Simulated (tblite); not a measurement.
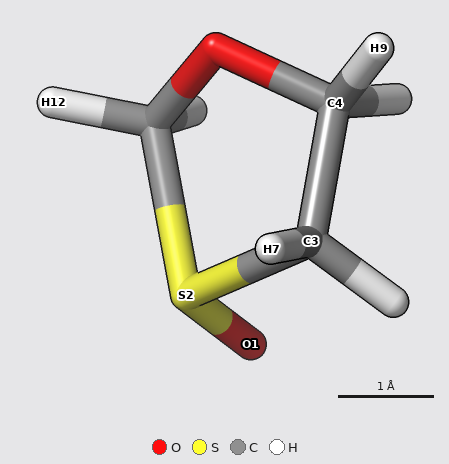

Figure 1. The structure as given in the input (stick view, seen at a tilt; atoms are numbered from 1 in the order of the input). Bond lengths as drawn: C–C 1.52 Å, C–H 1.09 to 1.10 Å, C–O 1.38 to 1.41 Å, C–S 1.86 to 1.89 Å and O–S 1.46 Å.

Relaxed scan, with input and output: C₃H₆O₂S

The run: relaxed scan of C₃H₆O₂S. Method and program: GFN2-xTB relaxed scan under a harmonic restraint, gas phase (tblite 0.8.0).

Input file:
```
{"job": {"xc": "GFN2-xTB", "basis": "xTB", "coordinate": [["t", [5, 0, 2, 1], 0.3333333333333333], ["t", [0, 2, 5, 1], 0.3333333333333333], ["t", [2, 5, 0, 1], 0.3333333333333333]], "kind": "drive"}, "charge": 0, "multiplicity": 1}
O      0.779269     1.783403    -1.344259
S      0.676238     1.396710     0.062167
C     -1.008357     0.649622     0.302327
C     -0.817619    -0.831523     0.000486
O      0.407169    -1.211865     0.582380
C      1.392627    -0.351224     0.130194
H     -1.279850     0.812539     1.342800
H     -1.708279     1.144297    -0.363344
H     -1.591902    -1.460052     0.442336
H     -0.791436    -0.989199    -1.087395
H      1.702251    -0.551206    -0.903924
H      2.241086    -0.392190     0.810205
```

The first line tells a small driver script what to run in tblite; the rest is the geometry in Å.

Run on 1 CPU thread, shared host.

Launched with:
```bash
OMP_NUM_THREADS=1 python <driver script> task.json out
```

Log:
```
point  coordinate     E/eV
  0     46.700     -566.96432
  1     51.900     -566.80596
```

Results in brief:

```tsv
quantity	value
outcome	converged
peak memory	0.18 GiB
```

Cost: the tblite run behind this (12 atoms in its input) took 0.24 s of wall time on one thread of Arm Neoverse V2. The machine was shared with other jobs, which can slow a run.
